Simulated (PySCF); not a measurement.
Run report: CH9GeN, geometry relaxation (part 1 of 2)

CH9GeN, computed with RKS PBE0-D4/def2-TZVP, density fitting (PySCF 2.14.0).

The geometry is a transition state displaced along its imaginary mode. The reaction was set up to form Ge1–N7 and H2–H6 and to break Ge1–H2 and H6–N7 (atoms counted from 1 in the order of the input); sticks are drawn by distance alone.

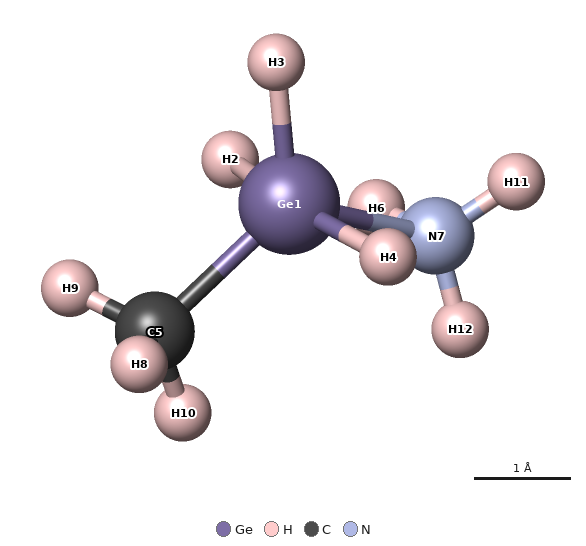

Fig. 1: The input geometry (ball-and-stick view, seen at a tilt; atoms are numbered from 1 in the order of the input). Sticks mark near contacts. Bond lengths as drawn: C–Ge 1.94 Å, C–H 1.09 Å, Ge–H 1.54 to 1.87 Å, Ge–N 2.10 Å and H–N 0.90 to 1.02 Å.

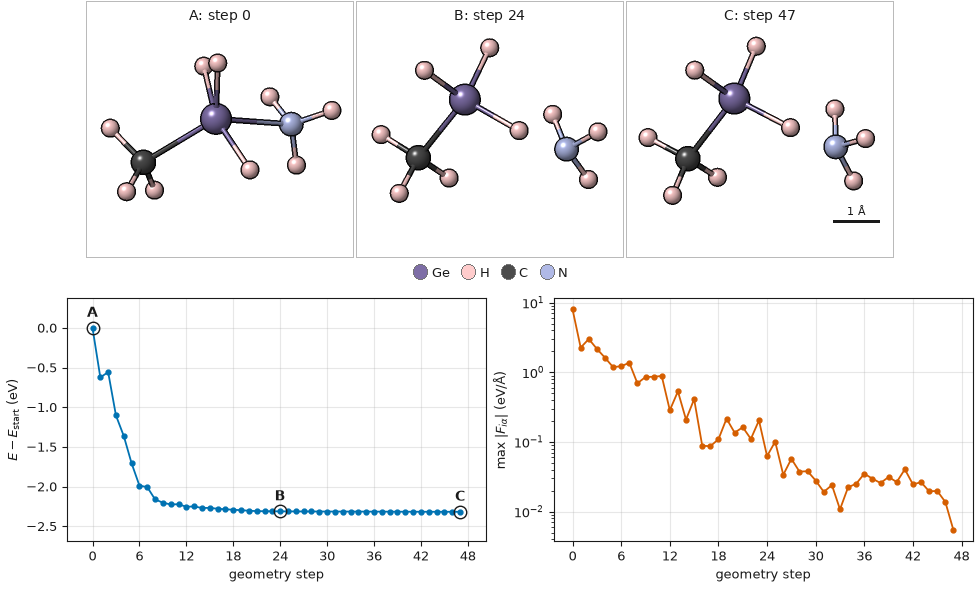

Fig. 2: Frames of the relaxation (ball-and-stick view, seen at a tilt) above the curves, on which the letters mark them (the first geometry is step 0 here and step 1 in the log).

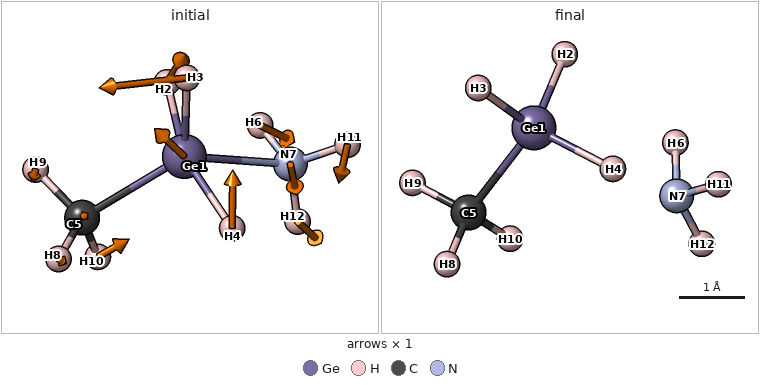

Fig. 3: Before (left) and after (right) the relaxation, at one scale (ball-and-stick view, seen at a tilt). The orange arrows give the displacements, at true length. The energy falls by 2.318 eV in 47 geometry steps. Largest force component: 8 eV/Å at the start, 0.0054 eV/Å at the end. The atom that moves furthest after the best rigid fit is H3 (1.55 Å). Largest moves by element: H 1.55 Å, N 0.83 Å, Ge 0.82 Å, C 0.14 Å. Among the contacts that change: Ge1–N7 2.097 → 3.478 Å, Ge1–H2 1.866 → 1.540 Å, H6–N7 0.900 → 1.013 Å, Ge1–H4 1.626 → 1.540 Å. Bonds break: Ge1–N7 (2.10 → 3.48 Å). Among the angles that change: H2–Ge1–H4 157.9° → 108.4°, H2–Ge1–C5 88.1° → 111.3°, H2–Ge1–H3 88.9° → 107.6°. (Atoms are counted from 1 in the order of the input.)

The input and output of the run follow.

**Input file**
```python
import json, numpy as np
from pyscf import gto, scf, dft, mp, cc
EV, BOHR = 27.211386245988, 0.529177210903
mol = gto.M(atom="""
Ge -0.718299 -0.038249 0.035474
H 0.170581 -1.602446 -0.460417
H -2.054383 -0.720102 -0.319039
H -1.144712 1.530644 -0.007944
C 0.188189 -0.142842 1.744694
H 0.701588 -0.508565 -1.546257
N 0.485228 0.360009 -1.634994
H -0.292408 0.496451 2.483950
H 0.191871 -1.190044 2.035161
H 1.222702 0.178080 1.610702
H -0.008732 0.639558 -2.482011
H 1.258375 0.997405 -1.459319
""", basis="def2-tzvp", charge=0, spin=0, max_memory=8670, verbose=0)
def mean_field(mol, dm=None):
    mf = dft.RKS(mol, xc="pbe0").density_fit()
    mf.conv_tol = 1e-9; mf.grids.level = 4
    mf.kernel(dm0=dm)
    if not mf.converged: mf = mf.newton().run(mf.mo_coeff, mf.mo_occ)
    assert mf.converged
    return mf
def d4(mol):
    from pyscf.dispersion.dftd4 import DFTD4Dispersion
    real = gto.M(atom=[(mol.atom_pure_symbol(i), mol.atom_coord(i)) for i in range(12)], unit='B', charge=mol.charge, spin=None, basis='def2-svp', verbose=0)
    r = DFTD4Dispersion(real, xc="pbe0", atm=True).get_dispersion(grad=True); return r["energy"], r["gradient"]
def energy_and_gradient(mol, dm=None):
    mf = mean_field(mol, dm); e, g = d4(mol)
    return mf, (mf.e_tot + e) * EV, (mf.nuc_grad_method().kernel()[:12] + g) * EV / BOHR
out = {}
# rational-function steps on a BFGS-updated Hessian; the first Hessian (eV/A^2) comes from GFN2-xTB
H = np.load("h0.npy"); x = mol.atom_coords(unit="A").ravel(); dm = old = None; trust = 0.2; steps = []
for it in range(90):
    mol.set_geom_(x.reshape(-1, 3), unit="A"); mf, e, g = energy_and_gradient(mol, dm); g = g.ravel(); dm = mf.make_rdm1()
    print(f"relax step {it + 1}: E = {e:.6f} eV, largest force component {abs(g).max():.4f} eV/A", flush=True); steps.append([e, x.reshape(-1, 3).tolist(), (-g).reshape(-1, 3).tolist()])
    if abs(g).max() < 0.008: out['converged'] = True; break
    if old is not None:
        s, z = x - old[0], g - old[1]
        if s @ z > 1e-8: H = H + np.outer(z, z) / (s @ z) - np.outer(H @ s, H @ s) / (s @ H @ s)
        trust = max(0.03, trust / 2) if e > old[2] + 1e-4 else min(0.35, trust * 1.3)
    w, V = np.linalg.eigh(H); w = np.maximum(abs(w), 0.08); f = V.T @ g; M = np.diag(np.append(w, 0.0)); M[-1, :-1] = M[:-1, -1] = f
    dx = V @ (-f / (w - np.linalg.eigvalsh(M)[0])); big = np.linalg.norm(dx.reshape(-1, 3), axis=1).max(); dx *= min(1, trust / big)
    old = (x, g, e); x = x + dx
out.update(energy=e, forces=steps[-1][2], positions=steps[-1][1], steps=steps)
out['s2'] = mf.spin_square()[0]; out['nelec'] = mol.nelec
print(f"Total energy {out['energy']:.6f} eV, <S^2> {out['s2']:.4f}")
json.dump(out, open("out.json", "w"), default=float)
```

Command:
```bash
OMP_NUM_THREADS=4 python run.py
```

**Log**
```
relax step 1: E = -59180.502930 eV, largest force component 7.9908 eV/A
relax step 2: E = -59181.127610 eV, largest force component 2.2632 eV/A
relax step 3: E = -59181.059940 eV, largest force component 3.0121 eV/A
relax step 4: E = -59181.607019 eV, largest force component 2.1725 eV/A
relax step 5: E = -59181.865597 eV, largest force component 1.6213 eV/A
relax step 6: E = -59182.209757 eV, largest force component 1.1875 eV/A
relax step 7: E = -59182.490487 eV, largest force component 1.2235 eV/A
relax step 8: E = -59182.509341 eV, largest force component 1.3722 eV/A
relax step 9: E = -59182.663799 eV, largest force component 0.6956 eV/A
relax step 10: E = -59182.705921 eV, largest force component 0.8569 eV/A
relax step 11: E = -59182.728154 eV, largest force component 0.8639 eV/A
relax step 12: E = -59182.724916 eV, largest force component 0.8862 eV/A
relax step 13: E = -59182.757308 eV, largest force component 0.2853 eV/A
relax step 14: E = -59182.752916 eV, largest force component 0.5321 eV/A
relax step 15: E = -59182.772254 eV, largest force component 0.2092 eV/A
relax step 16: E = -59182.771035 eV, largest force component 0.4115 eV/A
relax step 17: E = -59182.782228 eV, largest force component 0.0881 eV/A
relax step 18: E = -59182.788772 eV, largest force component 0.0869 eV/A
relax step 19: E = -59182.794772 eV, largest force component 0.1093 eV/A
relax step 20: E = -59182.800143 eV, largest force component 0.2160 eV/A
relax step 21: E = -59182.807365 eV, largest force component 0.1357 eV/A
relax step 22: E = -59182.811597 eV, largest force component 0.1628 eV/A
relax step 23: E = -59182.813625 eV, largest force component 0.1105 eV/A
relax step 24: E = -59182.813654 eV, largest force component 0.2038 eV/A
relax step 25: E = -59182.815304 eV, largest force component 0.0626 eV/A
relax step 26: E = -59182.815500 eV, largest force component 0.1010 eV/A
relax step 27: E = -59182.816037 eV, largest force component 0.0337 eV/A
relax step 28: E = -59182.816324 eV, largest force component 0.0572 eV/A
relax step 29: E = -59182.816610 eV, largest force component 0.0375 eV/A
relax step 30: E = -59182.816924 eV, largest force component 0.0380 eV/A
relax step 31: E = -59182.817138 eV, largest force component 0.0279 eV/A
relax step 32: E = -59182.817405 eV, largest force component 0.0192 eV/A
relax step 33: E = -59182.817645 eV, largest force component 0.0240 eV/A
relax step 34: E = -59182.817757 eV, largest force component 0.0108 eV/A
relax step 35: E = -59182.817866 eV, largest force component 0.0224 eV/A
relax step 36: E = -59182.818072 eV, largest force component 0.0251 eV/A
relax step 37: E = -59182.818364 eV, largest force component 0.0350 eV/A
relax step 38: E = -59182.818711 eV, largest force component 0.0297 eV/A
relax step 39: E = -59182.818992 eV, largest force component 0.0257 eV/A
relax step 40: E = -59182.819264 eV, largest force component 0.0314 eV/A
relax step 41: E = -59182.819598 eV, largest force component 0.0266 eV/A
relax step 42: E = -59182.819904 eV, largest force component 0.0405 eV/A
relax step 43: E = -59182.820101 eV, largest force component 0.0246 eV/A
relax step 44: E = -59182.820207 eV, largest force component 0.0264 eV/A
relax step 45: E = -59182.820316 eV, largest force component 0.0195 eV/A
relax step 46: E = -59182.820406 eV, largest force component 0.0198 eV/A
relax step 47: E = -59182.820465 eV, largest force component 0.0137 eV/A
relax step 48: E = -59182.820520 eV, largest force component 0.0054 eV/A
Total energy -59182.820520 eV, <S^2> 0.0000
```

**Trajectory as extended XYZ (Å, eV, eV/Å), 18 of the 48 frames kept, from step=1 to step=48**
```
12
Properties=species:S:1:pos:R:3:forces:R:3 step=1 energy=-59180.50293
Ge   -0.7183   -0.0382    0.0355   -0.0916  -0.5183   0.0600
H     0.1706   -1.6024   -0.4604   -0.4617   0.5716   0.2862
H    -2.0544   -0.7201   -0.3190   -0.2183   0.0734   0.2225
H    -1.1447    1.5306   -0.0079    0.1591  -0.3942  -0.1067
C     0.1882   -0.1428    1.7447   -0.1830   0.0389   0.2700
H     0.7016   -0.5086   -1.5463    2.2904  -7.3105  -0.2310
N     0.4852    0.3600   -1.6350   -1.6426   7.9908  -1.0253
H    -0.2924    0.4965    2.4840    0.0505  -0.0218   0.1715
H     0.1919   -1.1900    2.0352    0.0320  -0.0299   0.2127
H     1.2227    0.1781    1.6107   -0.0047   0.0230  -0.0272
H    -0.0087    0.6396   -2.4820    0.2063  -0.2949   0.2029
H     1.2584    0.9974   -1.4593   -0.1364  -0.1284  -0.0358
12
Properties=species:S:1:pos:R:3:forces:R:3 step=4 energy=-59181.60702
Ge   -0.7792   -0.1385    0.1225   -0.2278  -1.1003   0.1869
H     0.0481   -1.4729   -0.4936   -0.7224   0.8792   0.3713
H    -2.2417   -0.7380    0.0536    0.3170   0.1271   0.1991
H    -1.0548    1.3849   -0.1118    0.0329  -0.2109  -0.0752
C     0.1129   -0.1794    1.8716    0.1632  -0.0428  -0.0792
H     0.9236   -0.5394   -1.8586   -0.5847   2.0498  -0.2750
N     0.5721    0.4670   -1.8159    1.1550  -2.1725   0.1975
H    -0.3341    0.4556    2.6354   -0.0653  -0.0183  -0.0059
H     0.1849   -1.2153    2.2092   -0.0330   0.0872   0.0997
H     1.1321    0.1771    1.6748   -0.0913  -0.0310   0.1475
H     0.0857    0.7172   -2.6529   -0.0771   0.1883  -0.5677
H     1.3504    1.0813   -1.6343    0.1334   0.2443  -0.1990
12
Properties=species:S:1:pos:R:3:forces:R:3 step=7 energy=-59182.49049
Ge   -1.0155   -0.3530    0.3703    1.2235  -0.0246  -1.1346
H    -0.3181   -1.2835   -0.7479   -0.5351   0.4141   0.9030
H    -2.3854   -0.9074    0.5975   -0.7608  -0.3815   0.3467
H    -1.1542    1.0534   -0.2360   -0.1134  -0.0669   0.1030
C     0.0736   -0.2516    1.9912   -0.1422  -0.1128   0.1144
H     1.1586   -0.3139   -1.9566   -0.1002  -0.2933  -0.4293
N     0.8721    0.6344   -2.0887    0.4200   0.6420   0.8849
H    -0.4105    0.4275    2.6961    0.0137  -0.0271   0.0161
H     0.1582   -1.2341    2.4614    0.0481   0.0711  -0.0166
H     1.0719    0.1355    1.7802   -0.0553  -0.0548  -0.0911
H     0.2906    0.8363   -2.8748    0.0559  -0.2169  -0.3845
H     1.6587    1.2560   -1.9927   -0.0543   0.0507  -0.3120
12
Properties=species:S:1:pos:R:3:forces:R:3 step=9 energy=-59182.66380
Ge   -1.0556   -0.3140    0.3351   -0.6365   0.0120   0.6956
H    -0.4147   -1.3214   -0.5727    0.3200  -0.3626  -0.5460
H    -2.4529   -0.9225    0.6529    0.0923   0.1234   0.0448
H    -1.2686    1.0631   -0.2815    0.0042   0.0607  -0.0973
C    -0.0184   -0.2112    1.9881    0.0640   0.1754  -0.0320
H     1.2627   -0.3414   -1.9901    0.5062  -0.2367   0.0800
N     1.0368    0.6335   -2.0479   -0.3133   0.5627  -0.1100
H    -0.4769    0.4876    2.6888    0.0000   0.0054  -0.0096
H     0.0561   -1.1843    2.4691   -0.0447  -0.1020  -0.0145
H     0.9895    0.1366    1.7610    0.0365   0.0398   0.0224
H     0.4867    0.7421   -2.8908    0.0357   0.1742   0.0334
H     1.8554    1.2317   -2.1120   -0.0645  -0.4520  -0.0669
12
Properties=species:S:1:pos:R:3:forces:R:3 step=12 energy=-59182.72492
Ge   -1.1895   -0.3822    0.3525   -0.4098   0.2290   0.0279
H    -0.5415   -1.3460   -0.6343    0.1103  -0.1961  -0.1711
H    -2.5527   -1.0021    0.7767    0.1266   0.1055  -0.0966
H    -1.4449    0.9709   -0.3659    0.0236  -0.2603   0.2153
C    -0.1034   -0.1996    1.9588    0.0478   0.0111   0.1101
H     1.4982   -0.2762   -1.9318    0.3586  -0.1043   0.1565
N     1.2423    0.6986   -1.9851   -0.0585   0.5611  -0.8862
H    -0.5728    0.5054    2.6468    0.0006  -0.0269   0.0062
H     0.0007   -1.1644    2.4640   -0.0483   0.0864  -0.0757
H     0.8882    0.1713    1.7116    0.1025   0.0480  -0.0443
H     0.6861    0.7533   -2.8532    0.3660   0.1950   0.6606
H     2.0888    1.2707   -2.1382   -0.6195  -0.6486   0.0974
```

Timing: the PBE0-D4/def2-TZVP run behind this (12 atoms in its input) took 20 min of wall time on 4 threads of Intel Xeon at 2.5 GHz. The host was shared with other jobs, which can slow a run.
